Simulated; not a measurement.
Input file:

```
crystal:
  periodic: [false, false, false]
  atoms:
    - {symbol: N, position_ang: [-0.178149, 0.509360, -1.764096]}
    - {symbol: C, position_ang: [-0.391699, 0.225131, -0.548773]}
    - {symbol: Si, position_ang: [1.060444, -0.370696, 0.511229]}
    - {symbol: S, position_ang: [-1.979512, 0.412389, 0.229438]}
    - {symbol: H, position_ang: [-1.008113, 0.843316, -2.259571]}
    - {symbol: H, position_ang: [1.414466, 0.710869, 1.466197]}
    - {symbol: H, position_ang: [2.204686, -0.704137, -0.364728]}
    - {symbol: H, position_ang: [0.620032, -1.556685, 1.292893]}
    - {symbol: H, position_ang: [-1.653556, -0.115845, 1.420311]}
basis:
  gaussian: {orbitals: def2-TZVPP}
hamiltonian: {xc: pbe0, dispersion: d4}
output: {orbitals: {seedname: orbitals}}
```

Run with:

```sh
dft run in.yaml --threads 2 --pin off --events-out ev --progress --plain --max-ram 4352MiB
```

Geometry: PBE0-D4/def2-TZVP.

All numbers below come from RKS PBE0-D4/def2-TZVPP.

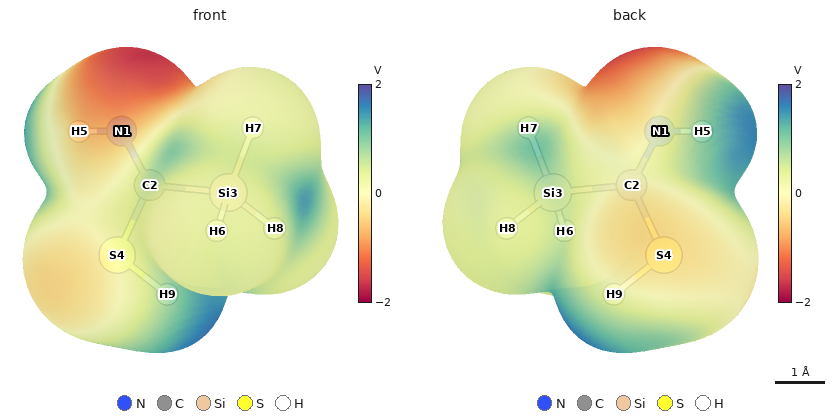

CH₅NSSi (SMILES N=C([SiH3])S). The molecular electrostatic potential painted on the density surface at 0.002 e/bohr³, seen from the front and from behind; the colour scale runs from red (negative) to blue (positive).

Where is the surface potential most negative and most positive?

The most negative region (about −1.6 V, or −37 kcal/mol for a unit charge) lies over N1, the most positive (about +1.7 V, or +39 kcal/mol for a unit charge) over H5 and H9. N1 is a likely acceptor of a hydrogen bond.

Time and hardware: the PBE0-D4/def2-TZVPP single point behind this (9 atoms in its input) needed 3.2 s (wall time) on 2 threads of AMD EPYC 7B13. The host was shared, so the time is rough. The program was a development build.
